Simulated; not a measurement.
Geometry relaxation of GeH4F2

- system: GeH4F2
- method: RKS PBE0-D4/def2-SVP

The input holds or restrains some coordinates. It belongs to a series of runs on one base structure; here: pulled along the bonds that form and break, towards end A. Figures and captions count atoms from 1; the log counts them from 0 in places.

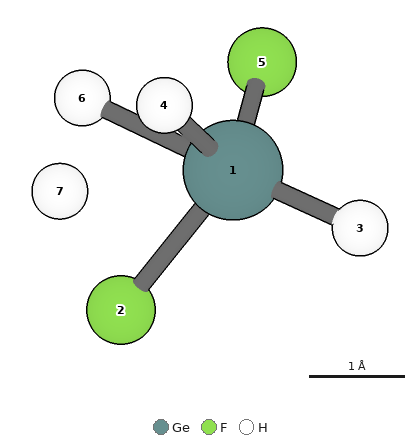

**Figure 1.** The starting structure (ball-and-stick view, seen at a tilt; atoms are numbered from 1 in the order of the input). Sticks mark near contacts. Bond lengths as drawn: F–Ge 1.68 to 2.03 Å and Ge–H 1.55 to 1.85 Å.

The input
```yaml
crystal:
  periodic: [false, false, false]
  atoms:
    - { symbol: Ge, position_ang: [0.0, 0.0, 0.0] }
    - { symbol: F, position_ang: [0.0, 0.0, 2.03] }
    - { symbol: H, position_ang: [1.4616, 0.0, -0.5162] }
    - { symbol: H, position_ang: [-0.73, 1.2648, -0.5162] }
    - { symbol: F, position_ang: [-0.7913, -1.3709, -0.5594] }
    - { symbol: H, position_ang: [-1.7556, 0.0, 0.5833] }
    - { symbol: H, position_ang: [-1.3158, 0.0, 1.5287] }
basis:
  gaussian: { orbitals: def2-SVP }
hamiltonian:
  xc: pbe0
  dispersion: d4
relax:
  f_tol: 0.15
  max_steps: 25
  restrain:
    - { distance: [0, 5], at: 2.75, k: 30.0 }
    - { distance: [6, 1], at: 2.12, k: 30.0 }
    - { distance: [0, 1], at: 1.68, k: 30.0 }
    - { distance: [6, 5], at: 0.66, k: 30.0 }
output:
  orbitals: {}
```

Run on 1 thread of Arm Neoverse V2, 24 GiB of memory available, shared host.

Run as:
```bash
dft run input.yaml --threads 1 --pin off --max-ram 2048MiB --backend cpu --events-out ev --progress --plain --runs-dir out
```

What the program printed
```
The last accepted step is kept in [file] (removed where the run ends without a failure and the disk answers)
Engine: dft, aarch64-unknown-linux-gnu
Functional definition: PBE0
  parameter a = 0.25
  parameter kappa = 0.804
  parameter beta = 0.06672455060314922
  exchange = (1 - a)*pbe_x(kappa = kappa, mu = beta*pi^2/3) + a*exact_x
  correlation = pbe_c(beta = beta)
840 factors; integrals over basis functions are off by at most 4.0e-4 eV
mean field evaluation 1: about -61988.8355 eV, gradient 4.3e1 eV
mean field evaluation 2: about -61982.2255 eV, gradient 7.8e1 eV
mean field evaluation 4: about -61991.5818 eV, gradient 3.4e0 eV
mean field evaluation 8: about -61991.6107 eV, gradient 2.3e-2 eV
mean field -61991.61066581 eV, -2278.1496725456 hartree, gradient 1.5e-5 eV, S^2 0.000000; 0 other end points of the search recorded, 0 dependent functions left out
the calculation of the forces begins
reference -61991.61068765 eV, -2278.1496733483 hartree; 27, 27 occupied and 53, 53 virtual orbitals, 840 factors
relax step   1: F+E_penalty+E_count = -61991.68921346 eV  Δ(F+E_penalty+E_count) = +0.000e0 eV  max|allowed force component| = 3.560e0 eV/Å  E_restraint = 23.78812745 eV  max|allowed force component, restraints' pulls added| = 2.645e1 eV/Å  Δτ_max = 0.0000 Å  (24 SCF iters, accepted)
  distance Ge 0 - H 5 = 1.8500 Å
  distance H 6 - F 1 = 1.4081 Å
  distance Ge 0 - F 1 = 2.0300 Å
  distance H 6 - H 5 = 1.0427 Å
these checks for a lower state are left out or cut short: starts, cluster_reference, orbital_swaps, neighbouring_geometries, increment
840 factors; integrals over basis functions are off by at most 4.9e-4 eV
mean field evaluation 16: about -61992.6903 eV, gradient 7.7e-1 eV
mean field -61992.70649742 eV, -2278.1899436146 hartree, gradient 1.5e-5 eV, S^2 0.000000; 0 other end points of the search recorded, 0 dependent functions left out
the calculation of the forces begins
reference -61992.70651901 eV, -2278.1899444079 hartree; 27, 27 occupied and 53, 53 virtual orbitals, 840 factors
relax step   2: F+E_penalty+E_count = -61992.78077684 eV  Δ(F+E_penalty+E_count) = -1.092e0 eV  max|allowed force component| = 2.993e0 eV/Å  E_restraint = 10.52246901 eV  max|allowed force component, restraints' pulls added| = 1.819e1 eV/Å  Δτ_max = 0.1948 Å  (34 SCF iters, accepted)
  distance Ge 0 - H 5 = 2.1391 Å
  distance H 6 - F 1 = 1.6517 Å
  distance Ge 0 - F 1 = 1.9534 Å
  distance H 6 - H 5 = 0.8450 Å
these checks for a lower state are left out or cut short: starts, cluster_reference, orbital_swaps, neighbouring_geometries, increment
840 factors; integrals over basis functions are off by at most 4.8e-4 eV
mean field -61993.23725877 eV, -2278.2094487342 hartree, gradient 2.5e-5 eV, S^2 0.000000; 0 other end points of the search recorded, 0 dependent functions left out
the calculation of the forces begins
reference -61993.23728043 eV, -2278.2094495302 hartree; 27, 27 occupied and 53, 53 virtual orbitals, 840 factors
relax step   3: F+E_penalty+E_count = -61993.31112634 eV  Δ(F+E_penalty+E_count) = -5.303e-1 eV  max|allowed force component| = 4.712e0 eV/Å  E_restraint = 2.49162638 eV  max|allowed force component, restraints' pulls added| = 1.025e1 eV/Å  Δτ_max = 0.1945 Å  (27 SCF iters, accepted)
  distance Ge 0 - H 5 = 2.4114 Å
  distance H 6 - F 1 = 1.9502 Å
  distance Ge 0 - F 1 = 1.8211 Å
  distance H 6 - H 5 = 0.7123 Å
these checks for a lower state are left out or cut short: starts, cluster_reference, orbital_swaps, neighbouring_geometries, increment
840 factors; integrals over basis functions are off by at most 7.2e-4 eV
mean field evaluation 32: about -61993.7847 eV, gradient 1.9e-1 eV
mean field -61993.78491820 eV, -2278.2295748471 hartree, gradient 1.6e-5 eV, S^2 0.000000; 0 other end points of the search recorded, 0 dependent functions left out
the calculation of the forces begins
reference -61993.78494010 eV, -2278.2295756520 hartree; 27, 27 occupied and 53, 53 virtual orbitals, 840 factors
relax step   4: F+E_penalty+E_count = -61993.85812515 eV  Δ(F+E_penalty+E_count) = -5.470e-1 eV  max|allowed force component| = 1.906e0 eV/Å  E_restraint = 0.28616995 eV  max|allowed force component, restraints' pulls added| = 3.929e0 eV/Å  Δτ_max = 0.1993 Å  (28 SCF iters, accepted)
  distance Ge 0 - H 5 = 2.6305 Å
  distance H 6 - F 1 = 2.1020 Å
  distance Ge 0 - F 1 = 1.7243 Å
  distance H 6 - H 5 = 0.7100 Å
these checks for a lower state are left out or cut short: starts, cluster_reference, orbital_swaps, neighbouring_geometries, increment
840 factors; integrals over basis functions are off by at most 7.7e-4 eV
mean field -61994.00858341 eV, -2278.2377943922 hartree, gradient 2.4e-5 eV, S^2 0.000000; 0 other end points of the search recorded, 0 dependent functions left out
the calculation of the forces begins
reference -61994.00860565 eV, -2278.2377952093 hartree; 27, 27 occupied and 53, 53 virtual orbitals, 840 factors
relax step   5: F+E_penalty+E_count = -61994.08120613 eV  Δ(F+E_penalty+E_count) = -2.231e-1 eV  max|allowed force component| = 1.225e0 eV/Å  E_restraint = 0.08145998 eV  max|allowed force component, restraints' pulls added| = 7.170e-1 eV/Å  Δτ_max = 0.1949 Å  (27 SCF iters, accepted)
  distance Ge 0 - H 5 = 2.7563 Å
  distance H 6 - F 1 = 2.1524 Å
  distance Ge 0 - F 1 = 1.7029 Å
  distance H 6 - H 5 = 0.7218 Å
these checks for a lower state are left out or cut short: starts, cluster_reference, orbital_swaps, neighbouring_geometries, increment
840 factors; integrals over basis functions are off by at most 7.6e-4 eV
mean field -61994.00697875 eV, -2278.2377354218 hartree, gradient 1.2e-5 eV, S^2 0.000000; 0 other end points of the search recorded, 0 dependent functions left out
the calculation of the forces begins
reference -61994.00700110 eV, -2278.2377362431 hartree; 27, 27 occupied and 53, 53 virtual orbitals, 840 factors
relax step   6: F+E_penalty+E_count = -61994.07953240 eV  Δ(F+E_penalty+E_count) = +1.674e-3 eV  max|allowed force component| = 1.365e0 eV/Å  E_restraint = 0.06200035 eV  max|allowed force component, restraints' pulls added| = 4.475e-2 eV/Å  Δτ_max = 0.0339 Å  (27 SCF iters, accepted)
  distance Ge 0 - H 5 = 2.7562 Å
  distance H 6 - F 1 = 2.1275 Å
  distance Ge 0 - F 1 = 1.7077 Å
  distance H 6 - H 5 = 0.7172 Å
840 factors; integrals over basis functions are off by at most 7.6e-4 eV
mean field evaluation 64: about -61994.0070 eV, gradient 5.4e-5 eV
```

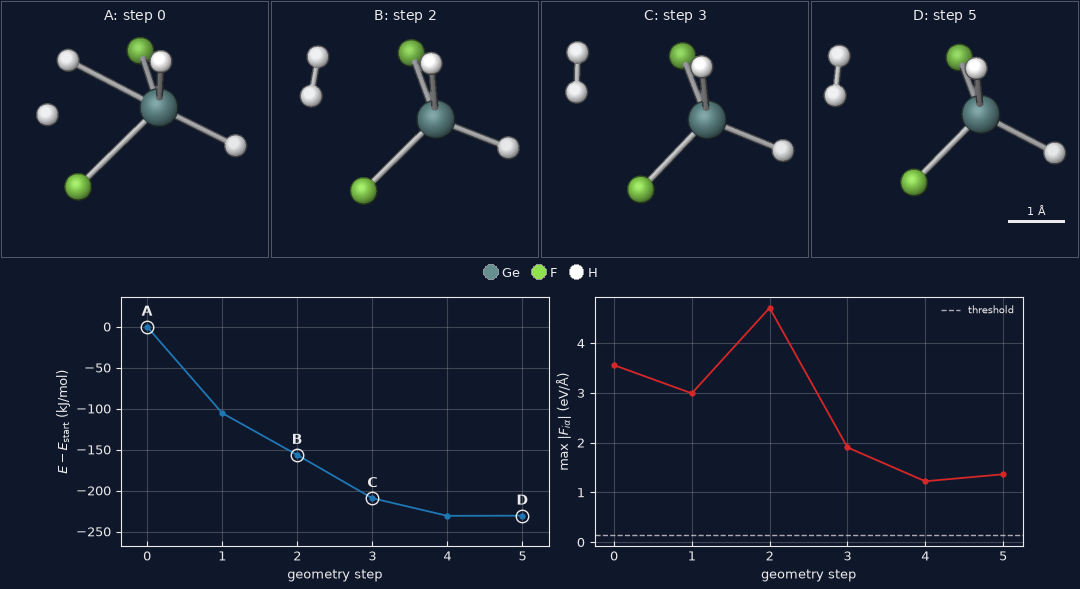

**Figure 2.** Frames of the restrained relaxation (ball-and-stick view, seen at a tilt) above the curves, on which the letters mark them (the first geometry is step 0 here and step 1 in the log).

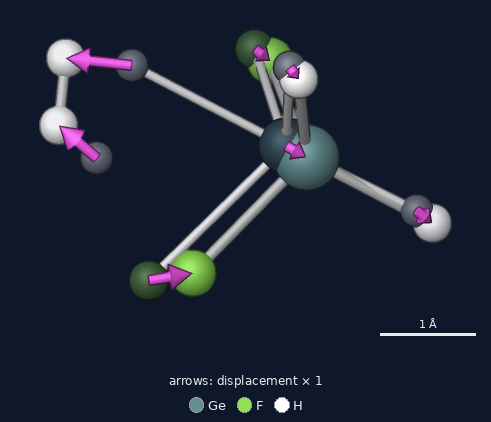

**Figure 3.** Start (faint) and end (solid) with the displacements as pink arrows, at true length (ball-and-stick view, seen at a tilt). The two geometries are laid on each other by the best rigid fit. H6 moves most after the best rigid fit: 0.70 Å. By element the largest moves are H 0.70 Å, F 0.48 Å, Ge 0.25 Å. Distances before and after: Ge1–H6 1.850 → 2.756 Å, H6–H7 1.043 → 0.717 Å, Ge1–F2 2.030 → 1.708 Å, Ge1–F5 1.679 → 1.729 Å. New bonds form: H6–H7 (1.04 → 0.72 Å). Among the angles that change: H3–Ge1–H4 109.5° → 118.2°, F2–Ge1–F5 109.5° → 106.5°, F2–Ge1–H3 109.5° → 106.8°. The energy falls by 230.6 kJ/mol in 5 geometry steps. The largest force component goes from 3.6 to 1.4 eV/Å. (Atoms are counted from 1 in the order of the input.)

```
mean field -61994.00697875 eV, -2278.2377354218 hartree, gradient 1.2e-5 eV, S^2 0.000000; 1 other end points of the search recorded, 0 dependent functions left out
the calculation of the forces begins
reference -61994.00700110 eV, -2278.2377362431 hartree; 27, 27 occupied and 53, 53 virtual orbitals, 840 factors
Total energy: -61994.07955474 eV, -2278.2404025404 hartree
Atom 0 at     0.238318     0.055363    -0.053670 Å, force     0.203194     0.025976    -0.902428 eV/Å
Atom 1 at     0.250478    -0.008517     1.652838 Å, force     0.233308    -0.042944     0.837290 eV/Å
Atom 2 at     1.694134    -0.064216    -0.510073 Å, force     0.000734     0.018606     0.000474 eV/Å
Atom 3 at    -0.560088     1.277275    -0.501870 Å, force    -0.002945    -0.002126    -0.006375 eV/Å
Atom 4 at    -0.573050    -1.373296    -0.592567 Å, force    -0.016091    -0.001987     0.005123 eV/Å
Atom 5 at    -2.307134    -0.053275     0.997787 Å, force    -1.253269    -0.277475    -1.299349 eV/Å
Atom 6 at    -1.873758     0.060568     1.557755 Å, force     0.835069     0.279950     1.365265 eV/Å
Dipole moment:     0.180497     0.380446    -0.251311 e Å
```

Trajectory as extended XYZ (Å, eV, eV/Å), 6 frames, from step=1 to step=6
```
7
Properties=species:S:1:pos:R:3:forces:R:3 step=1 energy=-61991.68921
Ge    0.0000    0.0000    0.0000    0.2814   2.3035   1.8868
F     0.0000    0.0000    2.0300    1.0100  -0.0035  -2.1713
H     1.4616    0.0000   -0.5162   -0.0592  -0.3845   0.6422
H    -0.7300    1.2648   -0.5162    0.6187   0.0715  -0.1341
F    -0.7913   -1.3709   -0.5594   -0.0693  -2.0544  -1.0791
H    -1.7556    0.0000    0.5833   -0.1291   0.1027   3.5602
H    -1.3158    0.0000    1.5287   -1.6524  -0.0353  -2.7047
7
Properties=species:S:1:pos:R:3:forces:R:3 step=2 energy=-61992.78078
Ge    0.1232    0.0020    0.0232   -2.5834   1.4260   2.1761
F     0.1088    0.0001    1.9766    1.1625  -0.0898  -2.9926
H     1.4777   -0.0039   -0.5150    1.6177  -0.4012  -0.0891
H    -0.7168    1.2591   -0.5135    0.9251  -0.6673   0.4264
F    -0.7741   -1.3634   -0.5575    0.6609  -0.2862  -0.0433
H    -1.9020    0.0004    0.7119    0.1820  -0.0152   1.9626
H    -1.4480   -0.0003    1.4246   -1.9647   0.0337  -1.4403
7
Properties=species:S:1:pos:R:3:forces:R:3 step=3 energy=-61993.31113
Ge    0.2384    0.0136    0.0584   -4.7115   0.7398   1.0430
F     0.2478   -0.0024    1.8794    0.6024  -0.1190  -2.0814
H     1.5254   -0.0110   -0.5251    2.6345  -0.3986  -0.6724
H    -0.6978    1.2388   -0.4979    1.2119  -0.8607   0.7136
F    -0.7525   -1.3443   -0.5426    1.2930   0.6212   0.5448
H    -2.0557   -0.0023    0.8011   -1.5102  -0.0692  -1.3387
H    -1.6366    0.0014    1.3770    0.4799   0.0866   1.7911
7
Properties=species:S:1:pos:R:3:forces:R:3 step=4 energy=-61993.85812
Ge    0.2563    0.0512    0.0495   -1.9058  -0.2933  -1.2814
F     0.3198   -0.0066    1.7717    0.2846  -0.0617   0.1451
H     1.6222   -0.0265   -0.5486    0.7453  -0.1975  -0.0185
H    -0.6419    1.2090   -0.4646    0.5085  -0.0262   0.3571
F    -0.7009   -1.3308   -0.5208    0.9817   0.5517   0.4505
H    -2.2400   -0.0096    0.8765   -1.5679  -0.0877  -1.3471
H    -1.7465    0.0073    1.3866    0.9536   0.1146   1.6943
7
Properties=species:S:1:pos:R:3:forces:R:3 step=5 energy=-61994.08121
Ge    0.2526    0.0615   -0.0358   -0.2907  -0.3103  -1.1953
F     0.2752   -0.0056    1.6657    0.2624  -0.0461   0.9664
H     1.6845   -0.0644   -0.5376    0.1449   0.0119   0.0134
H    -0.5718    1.2702   -0.4731    0.0552   0.0312  -0.0023
F    -0.5863   -1.3734   -0.5642    0.2272   0.3080   0.1179
H    -2.3131   -0.0439    0.9657   -1.1050  -0.2089  -1.1254
H    -1.8722    0.0494    1.5295    0.7060   0.2142   1.2252
7
Properties=species:S:1:pos:R:3:forces:R:3 step=6 energy=-61994.07953
Ge    0.2383    0.0554   -0.0537    0.2032   0.0260  -0.9024
F     0.2505   -0.0085    1.6528    0.2333  -0.0429   0.8373
H     1.6941   -0.0642   -0.5101    0.0007   0.0186   0.0005
H    -0.5601    1.2773   -0.5019   -0.0029  -0.0021  -0.0064
F    -0.5730   -1.3733   -0.5926   -0.0161  -0.0020   0.0051
H    -2.3071   -0.0533    0.9978   -1.2533  -0.2775  -1.2993
H    -1.8738    0.0606    1.5578    0.8351   0.2799   1.3653
```

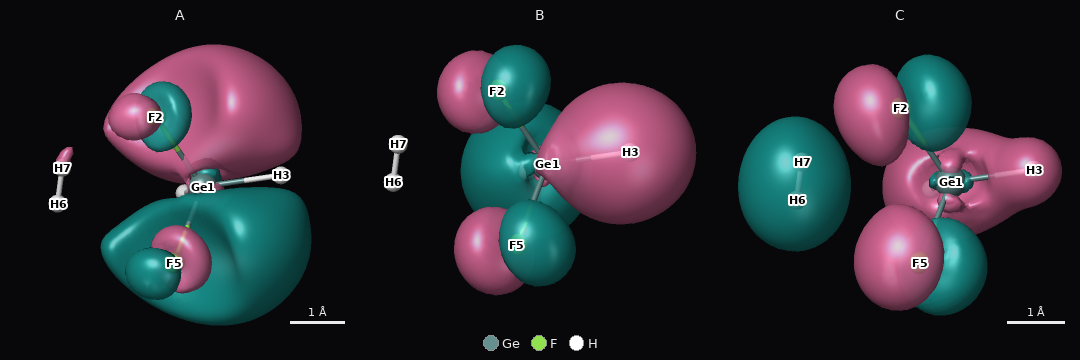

**Figure 4.** Three frontier orbitals at ±0.08 Å⁻³ᐟ² (teal and pink are the two phases). C is the HOMO−1 (−10.98 eV). Its weight (Hirshfeld) is mainly on F5 (30 %), F2 (25 %), Ge1 (10 %), H6 (10 %) and H7 (10 %). B is the HOMO (−9.87 eV). It lies mainly on Ge1 (25 %), H3 (20 %), H4 (20 %), F5 (20 %) and F2 (15 %). A is the LUMO (0.37 eV). It lies mainly on Ge1 (65 %), F5 (10 %) and F2 (10 %). The HOMO–LUMO gap is 10.24 eV between the orbital energies.

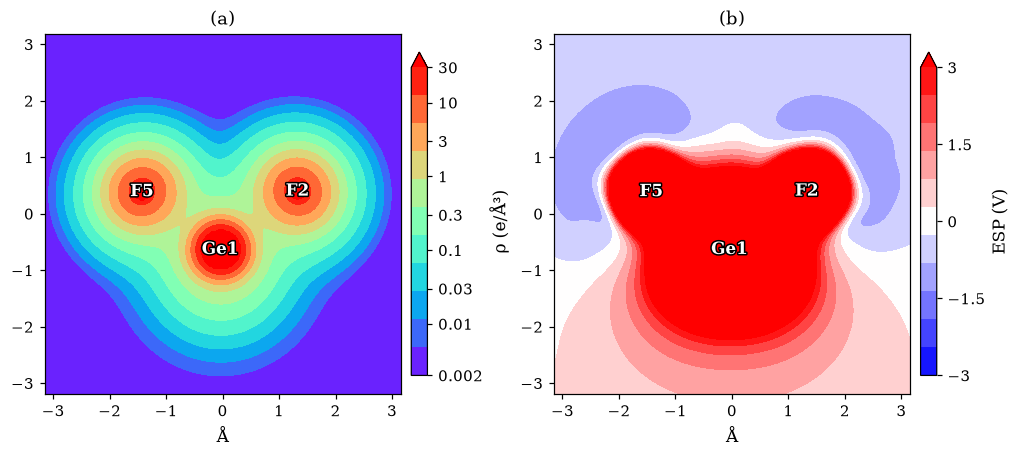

**Figure 5.** (a) electron density; (b) electrostatic potential on the plane of atoms F2, Ge1 and F5.

Summary

- outcome: converged under the restraints of the input
- total energy: −61994.0796 eV
- mean-field energy: −61994.0070 eV
- largest force (length of the vector) at the end, held atoms and coordinates included: 1.826 eV/Å
- wall time: 19 s
- peak memory: 0.15 GiB
